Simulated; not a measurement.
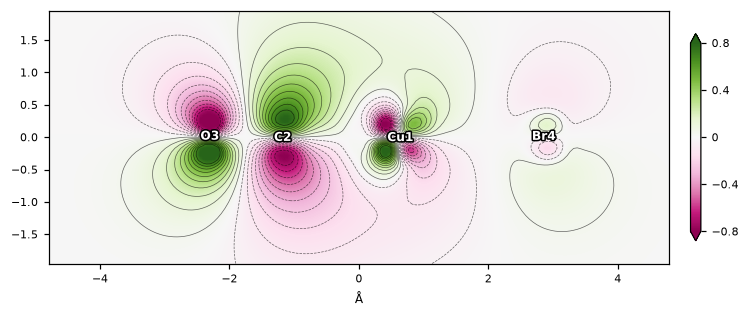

Figure. CBrCuO. The LUMO on a plane that holds the molecular axis (values in Å⁻³ᐟ²; the overall sign is arbitrary).

Geometry: PBE0-D4/def2-SVP.

All numbers below come from RKS PBE0-D4/def2-TZVP.

```xyz
4

Cu   -0.0113    0.0096   -0.6391
C     0.0004    0.0010    1.1805
O     0.0196   -0.0172    2.3095
Br   -0.0087    0.0067   -2.8509
```

**Describe this orbital and give its energy.**

Its weight (Hirshfeld) is mainly on C2 (about 50 %), O3 (about 25 %) and Cu1 (about 20 %); it vanishes on the molecular axis (π type); π-antibonding (π*) across C2–O3. It is one of a degenerate set, so its orientation is arbitrary. Its energy is −2.61 eV.

Time and hardware: the PBE0-D4/def2-TZVP single point behind this (4 atoms in its input) took 1.9 s (wall time) on 4 threads of Arm Neoverse V2. The host was shared, and the program was a development build.
